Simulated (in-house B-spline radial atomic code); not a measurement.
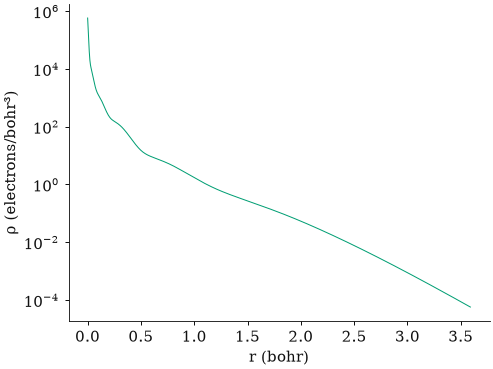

Pu⁸⁺ (Z = 94, 86 electrons); electrons: [Xe] 4f14 5d10 5f3 6s2 6p3 (high spin). Theory: non-relativistic PBE0, spin-polarised, spherical density, exact exchange averaged over the configuration, point nucleus, basis-set limit (computed with an in-house B-spline radial code).

The plot shows the electron density ρ(r) on a logarithmic scale.

Question: What does the plot show?

Answer: The density falls from 580000 electrons/bohr³ at the inner end (r = 0.00021 bohr) to 0.001 at r = 2.97 bohr, a common measure of the size of an atom or ion. At the nucleus d ln ρ/dr is −190 per bohr, near the cusp value −2Z = −188. The steps in the slope mark the shells; the radial density has its minima at 0.020, 0.082, 0.22 and 0.60 bohr.

The calculation behind this took 1.1 s (wall time) on one thread (processor not recorded).
